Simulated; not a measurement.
A series of calculations on AlPH$_{3}$F$_{3}$

**1. Relaxation**

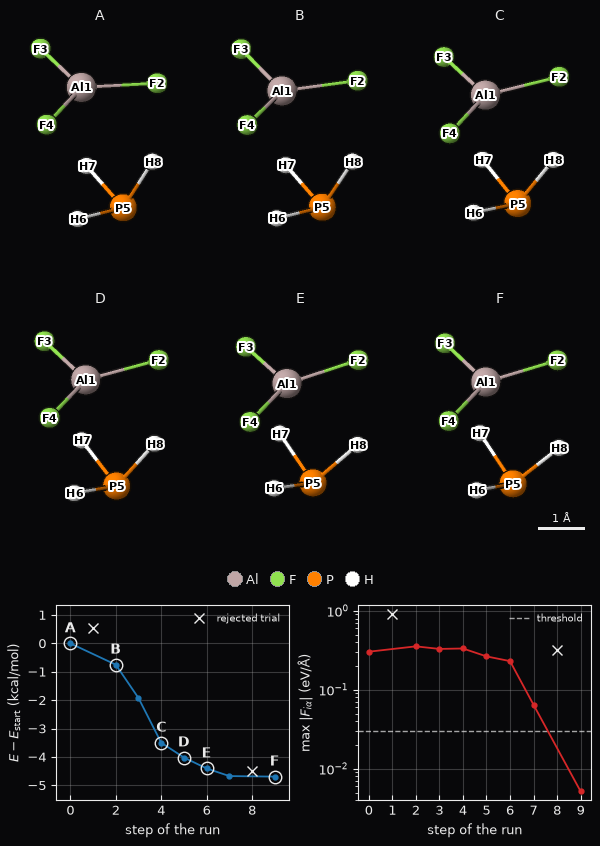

Frames of a relaxation of AlPH3F3, marked on the history of the run. A ball-and-stick model, seen from a free direction.

The run was meant to prepare an end point of a later path (reaction) calculation, from a guessed geometry; whether the relaxed structure still is that end point isn't judged here.

Level of theory: RKS PBE0/cc-pVDZ.

Input
```yaml
crystal:
  periodic: [false, false, false]
  atoms:
    - { symbol: Al, position_ang: [0.013913, 0.13457, 0.014525] }
    - { symbol: F, position_ang: [-0.08352, 0.364154, 1.682173] }
    - { symbol: F, position_ang: [1.503936, 0.178254, -0.748606] }
    - { symbol: F, position_ang: [-1.393429, 0.021234, -0.88631] }
    - { symbol: P, position_ang: [0.185934, -3.087575, 1.288478] }
    - { symbol: H, position_ang: [-0.677108, -2.874839, 0.158503] }
    - { symbol: H, position_ang: [1.38137, -2.776097, 0.558499] }
    - { symbol: H, position_ang: [0.026404, -1.759302, 1.794337] }
basis:
  gaussian: { orbitals: cc-pVDZ }
hamiltonian:
  xc: pbe0
relax:
  f_tol: 0.03
  max_steps: 50
```

Launched with:
```bash
dft run input.yaml --threads 2 --pin off --max-ram 3072MiB --backend cpu --events-out ev --progress --plain --runs-dir out
```

Question: What happens along the run?

Answer: The atom that moves furthest after the best rigid fit is H7 (0.49 Å). Largest moves by element: H 0.49 Å, F 0.41 Å, Al 0.36 Å, P 0.29 Å. Among the contacts that change: Al1–P5 3.469 → 2.887 Å, Al1–F4 1.675 → 1.685 Å, Al1–F3 1.675 → 1.685 Å. Over 7 accepted moves (9 points after the start) the energy falls by 4.69 kcal/mol. Largest force component: 0.3 eV/Å at the start, 0.0052 eV/Å at the end. The line search rejected the trial steps at points 1, 8 of the run, counted from 0. Cost: 31 s on 2 threads of Arm Neoverse V1, with other jobs on the host, peak memory 0.2 GiB. From step 0 to 2: Al1 moves most (0.10 Å), energy −0.75 kcal/mol. From step 2 to 4: F4 moves most (0.24 Å), energy −2.75 kcal/mol. From step 4 to 5: H7 moves most (0.08 Å), energy −0.52 kcal/mol. From step 5 to 6: H7 moves most (0.20 Å), energy −0.39 kcal/mol. From step 6 to 9: H8 moves most (0.09 Å), energy −0.29 kcal/mol.

```tsv
step	E − E(0), kcal/mol	largest force component, eV/Å	note
0	0.00	0.3038	
1	0.53	0.9224	rejected
2	-0.75	0.3553	
3	-1.93	0.3296	
4	-3.50	0.3337	
5	-4.02	0.2651	
6	-4.41	0.2310	
7	-4.67	0.0645	
8	-4.50	0.3169	rejected
9	-4.69	0.0052
```

**2. Relaxation**

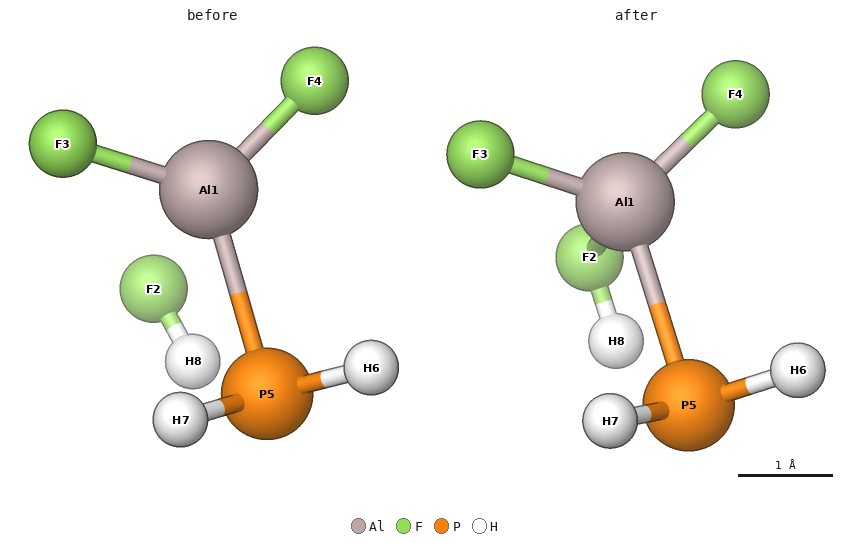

The structure of AlPH₃F₃ before (left) and after (right) a relaxation, at one scale.

The picture is a ball-and-stick view, seen from a free direction.

The run was meant to prepare an end point of a later path (reaction) calculation, from a guessed geometry; whether the relaxed structure still is that end point isn't judged here.

Computed with an electronic-structure code, RKS PBE0/cc-pVDZ.

Input
```yaml
crystal:
  periodic: [false, false, false]
  atoms:
    - { symbol: Al, position_ang: [0.083201, -0.626105, -0.368082] }
    - { symbol: F, position_ang: [-0.012549, 0.193644, 2.388676] }
    - { symbol: F, position_ang: [1.498309, 0.19281, -0.771071] }
    - { symbol: F, position_ang: [-1.390446, -0.01177, -0.907004] }
    - { symbol: P, position_ang: [0.129429, -2.591615, 0.803584] }
    - { symbol: H, position_ang: [-0.660422, -3.28862, -0.164395] }
    - { symbol: H, position_ang: [1.405466, -2.963655, 0.271167] }
    - { symbol: H, position_ang: [-0.095488, -0.704288, 2.608724] }
basis:
  gaussian: { orbitals: cc-pVDZ }
hamiltonian:
  xc: pbe0
relax:
  f_tol: 0.03
  max_steps: 50
output:
  orbitals: {}
```

Run as
```bash
dft run input.yaml --threads 2 --pin off --max-ram 3072MiB --backend cpu --events-out ev --progress --plain --runs-dir out
```

> Summarise the run.

After 8 geometry steps the energy has fallen by 36.1 kJ/mol. The largest force component goes from 0.44 to 0.03 eV/Å. The largest move after the best rigid fit is that of F2, 0.53 Å. Largest moves by element: F 0.53 Å, Al 0.32 Å, H 0.27 Å, P 0.14 Å. Among the contacts that change: Al1–F2 2.878 → 2.065 Å, Al1–P5 2.289 → 2.339 Å, F2–H8 0.928 → 0.944 Å, Al1–F3 1.684 → 1.689 Å. New bonds form, among them: Al1–F2 (2.88 → 2.06 Å). Among the angles between lasting bonds that change: Al1–P5–H7 92.9° → 95.7°. Cost: 28 s on 2 threads of Arm Neoverse V1, on a shared host, peak memory 0.2 GiB.

Limits of the set-up: the start holds two separate molecules, 2.6 Å apart at their closest, whose relative position is a soft coordinate and is computed without a dispersion correction.

**3. Path**

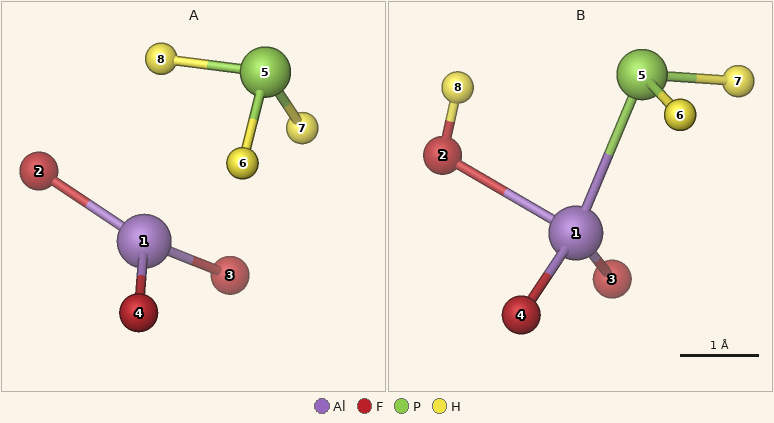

The two relaxed end points of a path for AlPH3F3, made up at the start of AlF$_{3}$ and PH3. The picture is a ball-and-stick view, seen from a free direction.

All numbers below come from RKS PBE0/cc-pVDZ.

Set-up: 7 movable images; climbing image; force threshold 0.05 eV/Å; iteration limit 60.

Start:
```xyz
8

Al    0.0596   -0.1924    0.1462
F    -0.0933    0.5319    1.6603
F     1.5643   -0.1693   -0.6116
F    -1.3212   -0.3722   -0.8029
P     0.2057   -2.9280    1.0564
H    -0.7768   -2.5104    0.0960
H     1.3196   -2.3391    0.3693
H    -0.0004   -1.8201    1.9481
```

End:
```xyz
8

Al    0.1041   -0.5451   -0.0614
F    -0.0957    0.1817    1.8606
F     1.5293    0.2559   -0.4850
F    -1.3687    0.0032   -0.6818
P     0.1974   -2.7054    0.8309
H    -0.6959   -3.2849   -0.1211
H     1.4058   -3.0809    0.1670
H    -0.1188   -0.6240    2.3523
```

**What barrier does the band find between them, and by what path?**

The energy climbs by 0.93 eV to image 5 and then falls by 0.30 eV, so the end point sits at +0.63 eV. Breaking: P5–H8 (1.44 → 1.76 at the top → 2.60 Å). Forming: Al1–P5 (2.89 → 2.50 at the top → 2.34 Å), F2–H8 (2.37 → 1.16 at the top → 0.94 Å). The band converged in 9 iterations, with a climbing image at the top. At the top, the vibrational analysis gives one imaginary mode (811i cm⁻¹), as a transition state must have.

Energies of the converged images:

```tsv
image	path (Å)	E (eV)
0	0.00	0.000
1	0.28	0.008
2	0.56	0.065
3	0.84	0.260
4	1.12	0.671
5	1.40	0.925
6	1.74	0.774
7	2.09	0.651
8	2.44	0.629
```

The geometry at the top of the path:

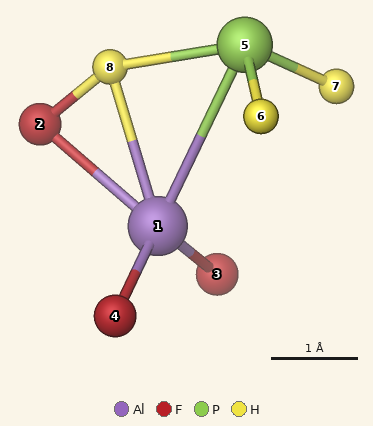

The run took 3.1 min on 2 threads of Arm Neoverse V1, with other jobs on the host, peak memory 0.2 GiB.
